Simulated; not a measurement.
# Layer-resolved density of states of 1T-PtS₂ bilayer

The density of states of 1T-PtS₂ bilayer, projected onto the atoms of each layer (PBE-D3(BJ), 24 × 24 k-points in the plane). Symbols along the top name the layers, the dashed line is the valence edge. The brightest or darkest 1 % of values share one colour.

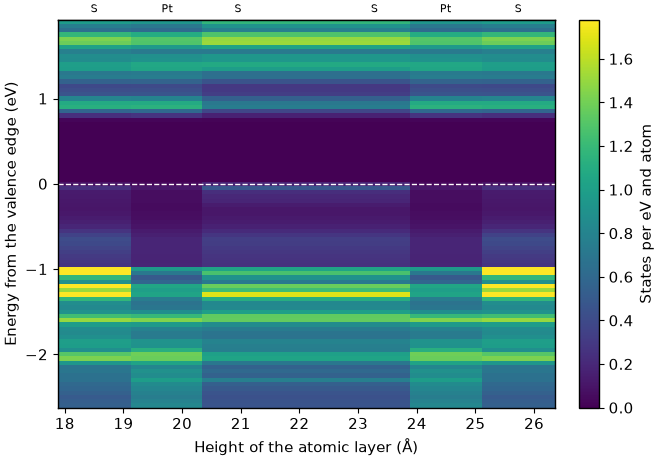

On this mesh of k-points the gap is 0.77 eV, and no layer has states in it. In the top 1 eV of the valence band the S layers at 18.5 and 25.7 Å have the most states per atom (0.29 per eV), in the lowest 1 eV of the conduction band several layers, among them the S one at 18.5 Å, (0.79). Only some of the empty bands were computed, so the map stops below the last of them and may lack states near its top. Spin–orbit coupling is left out.

The run (SCF, bands and DOS, PBE-D3(BJ), PtS2, 6 atoms, k-mesh 24×24×1, cutoff 420 eV) took 58 s on 4 threads of Arm Neoverse V1, shared host.
